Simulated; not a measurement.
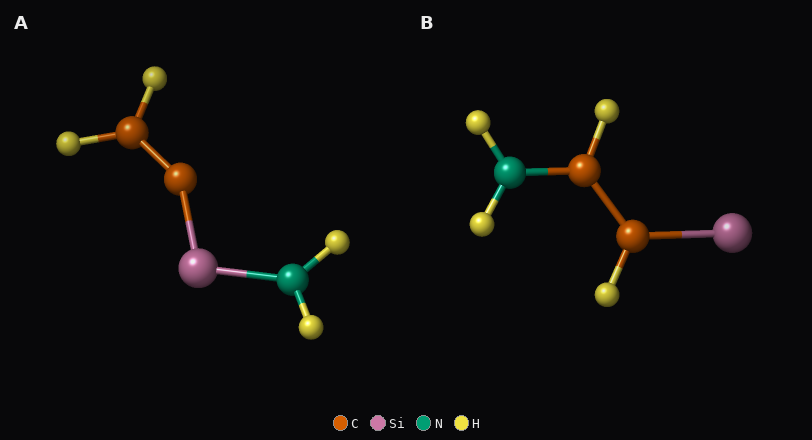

2 stationary structures of one formula. The species has charge +1 and is a spin singlet. Geometries: PBE0-D4/def2-TZVP. Electronic energies: RHF-CCSD(T) (frozen core)/def2-TZVPP, without zero-point energy. No frequency run is at hand to confirm each as a minimum. Each is one conformer, not always the lowest.

Which structure is the most stable?

Answer. B is lowest (Cs); A lies 93.8 kJ/mol above it (Cs).

Give E(B) − E(A) in kJ/mol at these levels too: ωB97M-V/def2-TZVPP; B3LYP-D4/def2-TZVPP; PBE0-D4/def2-TZVP; r2SCAN-D4/def2-TZVPP; RHF-CCSD(T) (frozen core)/def2-TZVPP; PBE0-D4/def2-TZVPP; PBE-D4/def2-TZVPP.

| level | E(B) − E(A) (kJ/mol) |
| --- | --- |
| ωB97M-V/def2-TZVPP | −111.1 |
| B3LYP-D4/def2-TZVPP | −98.0 |
| PBE0-D4/def2-TZVP | −111.3 |
| r2SCAN-D4/def2-TZVPP | −85.9 |
| RHF-CCSD(T) (frozen core)/def2-TZVPP | −93.8 |
| PBE0-D4/def2-TZVPP | −111.3 |
| PBE-D4/def2-TZVPP | −94.1 |

Time and hardware: 14 timed runs behind this (inputs of 8 atoms) took 1.8 to 39 s of wall time each (median 3.3 s), on 2 threads of AMD EPYC 7R43. The hosts were shared with other jobs. The program was a development build.
